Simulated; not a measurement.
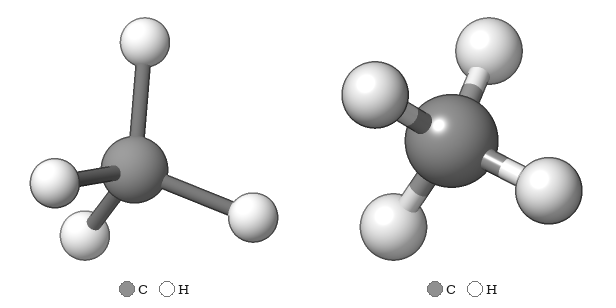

The same structure drawn twice, from different directions.

> What is the molecular formula?

CH4, 5 atoms: 1 carbon and 4 hydrogen.

> How many bonds of each kind are drawn?

4 C–H. Sticks follow a distance rule.

> How many atoms are distinct by symmetry?

2: 1 C, 4 H.

> Which point group does it belong to?

Td.

The parts below concern this one geometry. Atoms keep their numbers from picture to picture. The geometry was computed by an optimisation with PBE0-D4/def2-TZVP.

**Vibrations**

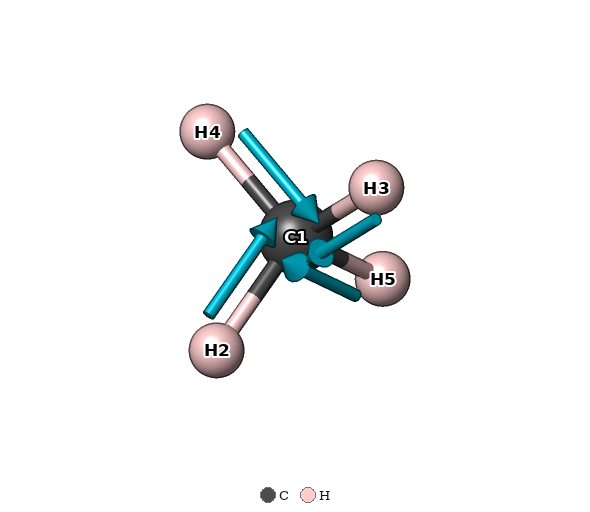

The arrows show one normal mode. Harmonic vibrations computed with RKS PBE0-D4/def2-TZVP at a stationary point of the same level.

> What kind of motion is it?

Mostly in-phase stretching of 4 C–H bonds.

> At what wavenumber does it lie?

3047 cm⁻¹; it is mode 6 of 9 counted from the lowest.

**Electronic properties**

Method: RKS PBE0-D4/def2-TZVPP.

> Estimate the HOMO energy (Kohn–Sham orbital).

−10.98 eV.

> Give the HOMO–LUMO gap at this level.

12.68 eV.

**Thermal motion**

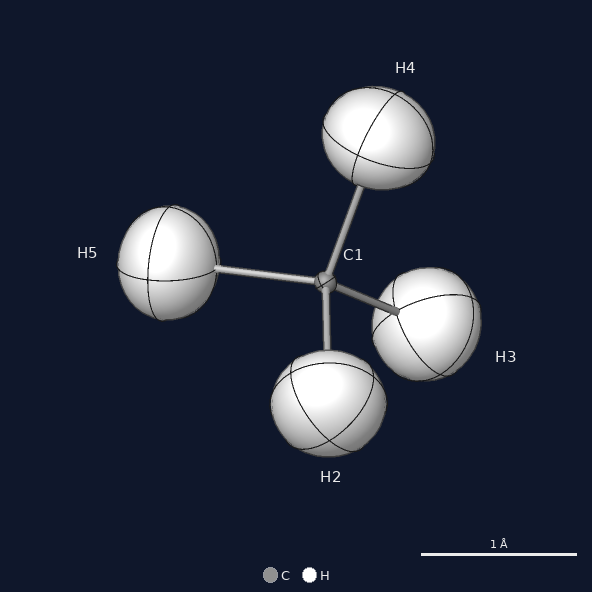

Displacement ellipsoids at the 50 % level, enlarged 3 times, from the internal vibrations of the free molecule (harmonic, no overall translation or rotation; no half-axis is drawn under 0.075 Å). Vibrations computed with RKS PBE0-D4/def2-TZVP. Temperature: 298 K.

List U_eq and the three principal root-mean-square amplitudes for each kind of atom.

| atom | U_eq (Å²) | rms amplitudes (Å) |
| --- | --- | --- |
| C1 | 0.00021 | 0.014, 0.014, 0.014 |
| H2, H3, H4, H5 | 0.0061 | 0.071, 0.082, 0.082 |

Wall-clock times with 5 atoms in the input: PBE0-D4/def2-TZVPP, 0.2 s; PBE0-D4/def2-TZVP relaxation, 0.6 s; PBE0-D4/def2-TZVP vibrational analysis, 1.1 s. They ran on 4 threads of Arm Neoverse V2. Launch command: `dft run in.yaml --threads 4 --pin off --events-out ev --progress --plain --max-ram 9574MiB`. The times give a sense of scale, and aren't a controlled comparison. The hosts were shared, and the program was a development build.
